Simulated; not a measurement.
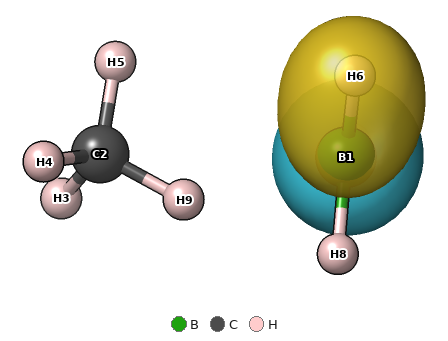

BH3···CH4. The HOMO−1 at ±0.2 Å⁻³ᐟ² (yellow and cyan are the two phases), seen from one side.

These are results of an electronic-structure code, RKS r2SCAN-D4/def2-TZVP, not measurements.

```yaml
atoms:
  - { symbol: B, position_ang: [-0.0611, -0.4015, -0.4756] }
  - { symbol: C, position_ang: [-0.0212, -0.1751, 2.3096] }
  - { symbol: H, position_ang: [-1.0061, -0.2346, 2.7682] }
  - { symbol: H, position_ang: [0.7403, -0.5806, 2.9737] }
  - { symbol: H, position_ang: [0.2150, 0.8574, 2.0628] }
  - { symbol: H, position_ang: [1.0058, 0.1102, -0.6266] }
  - { symbol: H, position_ang: [-1.0638, 0.2403, -0.5605] }
  - { symbol: H, position_ang: [-0.1284, -1.5770, -0.3013] }
  - { symbol: H, position_ang: [-0.0308, -0.8111, 1.4024] }
```

Where does this orbital lie, and at what energy?

Answer. By Hirshfeld shares it lies mainly on B1 (about 45 %), H7 (about 25 %) and H6 (about 25 %). Its energy is −8.62 eV.

The r2SCAN-D4/def2-TZVP relaxation behind this (9 atoms in its input) took 14 s of wall time on 4 threads of AMD EPYC 7R43 (Zen 3), with a peak memory of 0.18 GiB. The host was shared, and the program was a development build.
